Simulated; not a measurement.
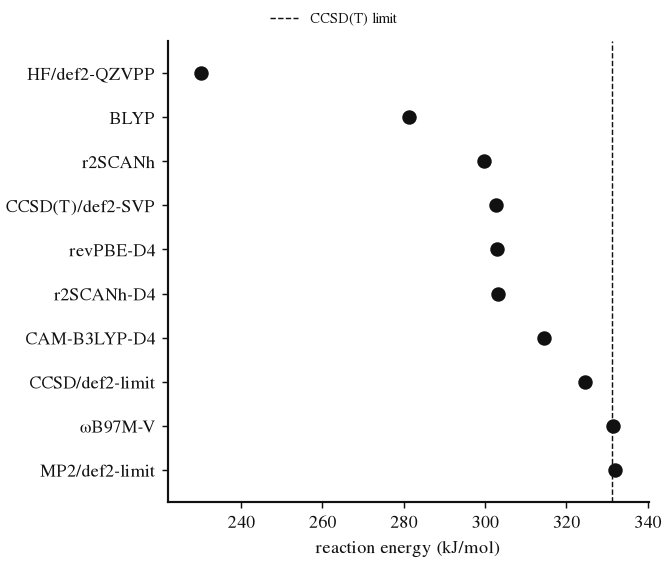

Electronic reaction energy of Si₃NH₈Cl ([SiH3][SiH2]N[SiH2]Cl) → SiH₃ ([SiH3]) [doublet] + Si₂NH₅Cl ([SiH2]N[SiH2]Cl) [doublet] (SMILES in brackets) at several levels (functionals in def2-TZVPP unless a basis is named), isolated molecules at PBE0-D4 triple-zeta geometries, minima by their frequencies, no zero-point or thermal terms. The line is frozen-core CCSD(T) at the basis limit (MP2 extrapolated from triple and quadruple zeta, plus CCSD(T) less MP2 in a smaller set). No dispersion term is added to BLYP and r2SCANh. The distance of CCSD(T)/def2-SVP to the limit includes basis error. The limit lies 12.1 kJ/mol from CCSD(T)/def2-TZVPP, so the line itself is uncertain by a part of that.

Question: Which level comes closest to the line (CCSD(T) limit), and which misses most?

Answer: Closest ωB97M-V (331.6 kJ/mol), against 331.2 kJ/mol; farthest HF/def2-QZVPP (230.1 kJ/mol).

Question: What range do the values span, the line included?

Answer: From 230.1 kJ/mol (HF/def2-QZVPP) to 332.1 kJ/mol (MP2/def2-limit).

Note: one conformer of each flexible molecule.
